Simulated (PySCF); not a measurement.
# NMR shielding calculation, with input and output: C$_{3}$H$_{8}$GeO$_{2}$S

System: C$_{3}$H$_{8}$GeO$_{2}$S.
Method: GIAO PBE0/pcSseg-1 NMR shielding, non-relativistic, gas phase (PySCF 2.14.0).

The geometry comes from this level: GFN2-xTB, coordinate held. Figures and captions count atoms from 1; the log counts them from 0 in places.

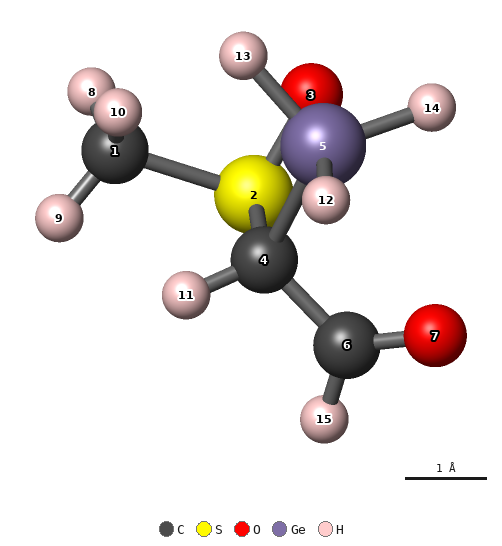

Fig. 1: The structure (ball-and-stick view, seen at a tilt; atoms are numbered from 1 in the order of the input). Sticks mark near contacts. Bond lengths as drawn: C–C 1.48 Å, C–Ge 2.00 Å, C–H 1.08 to 1.11 Å, C–O 1.20 Å, C–S 1.85 to 1.88 Å, Ge–H 1.47 to 1.50 Å and O–S 1.47 Å.

Input file
```
{"job": {"kind": "nmr", "xc": "PBE0", "basis": "pcSseg-1", "every": 1, "pop": false}, "charge": 0, "multiplicity": 1}
C      2.095076    -0.134455    -0.585517
S      0.964329    -1.110965     0.509697
O      0.935447    -0.197394     1.664185
C     -0.517276    -0.366157    -0.386589
Ge    -0.972732     1.306650     0.620444
C     -1.659476    -1.283889    -0.216415
O     -2.575513    -1.049303     0.527560
H      3.087703    -0.183313    -0.146073
H      2.120081    -0.548959    -1.588371
H      1.745318     0.889742    -0.578390
H     -0.259358    -0.285387    -1.441737
H     -2.116367     1.886833    -0.159216
H      0.166010     2.269557     0.501957
H     -1.370060     1.076064     2.020943
H     -1.623504    -2.230243    -0.794870
```

The first line tells a small driver script what to run in PySCF; the rest is the geometry in Å.

Command:
```bash
OMP_NUM_THREADS=1 python <driver script> task.json out
```

Output
```
coarse grid: 59408 points
cycle   1  E = -2743.4192517126  dE =  5.756e-01  |g| = 1.415e+00  |ddm| = 3.759e+00
cycle   2  E = -2741.9409350749  dE =  1.478e+00  |g| = 2.991e+00  |ddm| = 4.535e+00
cycle   3  E = -2743.6580292377  dE = -1.717e+00  |g| = 5.554e-01  |ddm| = 4.004e+00
cycle   4  E = -2743.7091582246  dE = -5.113e-02  |g| = 1.675e-01  |ddm| = 5.875e-01
cycle   5  E = -2743.7130543993  dE = -3.896e-03  |g| = 7.529e-02  |ddm| = 1.913e-01
cycle   6  E = -2743.7140601781  dE = -1.006e-03  |g| = 1.790e-02  |ddm| = 7.008e-02
cycle   7  E = -2743.7141113127  dE = -5.113e-05  |g| = 6.210e-03  |ddm| = 1.796e-02
cycle   8  E = -2743.7141199618  dE = -8.649e-06  |g| = 1.260e-03  |ddm| = 7.292e-03
final grid: 123800 points
cycle   9  E = -2743.7141639123  dE =  1.483e-07  |g| = 1.712e-03  |ddm| = 3.422e-03
cycle  10  E = -2743.7141631293  dE =  7.830e-07  |g| = 2.587e-03  |ddm| = 3.641e-03
cycle  11  E = -2743.7141644933  dE = -1.364e-06  |g| = 2.810e-04  |ddm| = 2.279e-03
cycle  12  E = -2743.7141645078  dE = -1.456e-08  |g| = 5.515e-05  |ddm| = 2.878e-04
cycle  13  E = -2743.7141645085  dE = -6.421e-10  |g| = 1.344e-05  |ddm| = 6.395e-05
```

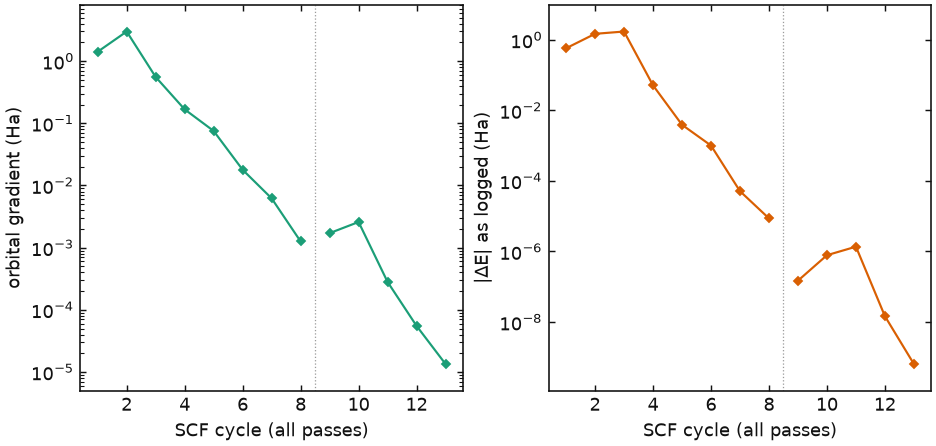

Fig. 2: Convergence of the self-consistent field: orbital gradient and size of the energy change against the SCF cycle. The dotted line marks the change from a coarse to the final integration grid. The first 8 cycles use a coarse grid, the final grid takes over at cycle 9, and the field converges after 13 cycles in all.

```
converged SCF energy = -2743.7141645085

GIAO shielding tensors (ppm)
atom      isotropic    diamagn.    paramagn.     s11        s22        s33       span
  0 C      132.198     253.932    -121.734     95.667    120.047    180.880     85.213
  1 S      199.978    1054.595    -854.616     36.994    116.659    446.281    409.287
  2 O      251.441     400.702    -149.261     31.183    280.458    442.683    411.500
  3 C       79.934     261.552    -181.618     -4.747    114.050    130.499    135.246
  4 Ge    1616.581    2755.215   -1138.633   1546.266   1648.802   1654.676    108.411
  5 C      -16.671     247.191    -263.862   -113.918    -36.809    100.714    214.633
  6 O     -379.116     400.172    -779.288  -1001.395   -460.027    324.074   1325.470
  7 H       28.941      29.273      -0.332     25.953     26.524     34.345      8.392
  8 H       29.722      30.898      -1.177     26.051     27.030     36.084     10.033
  9 H       28.277      32.487      -4.211     23.996     29.653     31.181      7.185
 10 H       26.599      35.167      -8.567     21.036     27.365     31.397     10.362
 11 H       28.285      29.679      -1.394     22.293     22.548     40.014     17.720
 12 H       28.009      30.002      -1.993     20.826     24.431     38.770     17.944
 13 H       27.447      29.797      -2.351     20.699     22.567     39.073     18.374
 14 H       21.422      27.756      -6.335     19.307     19.578     25.379      6.071
```

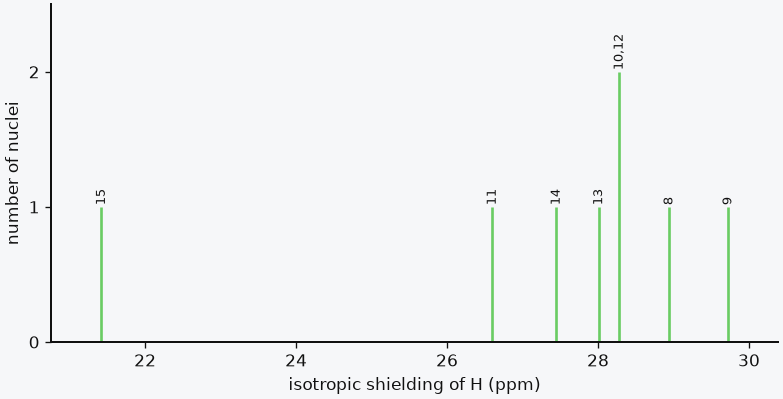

Fig. 3: Isotropic shieldings of the hydrogen nuclei in this fixed geometry, labelled by atom number; shielding grows to the right, so chemical shift grows to the left. The least shielded is H15 (21.4 ppm), the most shielded H9 (29.7 ppm).

Results in brief

| quantity | value |
| --- | --- |
| outcome | converged |
| total energy | −2743.714165 hartree |
| HOMO | −7.43 eV |
| LUMO | −1.46 eV |
| dipole moment | 4.91 D |
| isotropic shielding, C | −16.7 to 132.2 ppm |
| isotropic shielding, S | 200.0 ppm |
| isotropic shielding, O | −379.1 to 251.4 ppm |
| isotropic shielding, Ge | 1616.6 ppm |
| isotropic shielding, H | 21.4 to 29.7 ppm |
| hardware | 1 CPU thread, shared host |
| wall time | 27 s |
| peak memory | 0.8 GiB |

Spin–orbit coupling is left out, which matters for the heavy atoms.

Hardware used: one thread of Arm Neoverse V2. The machine was shared with other jobs.
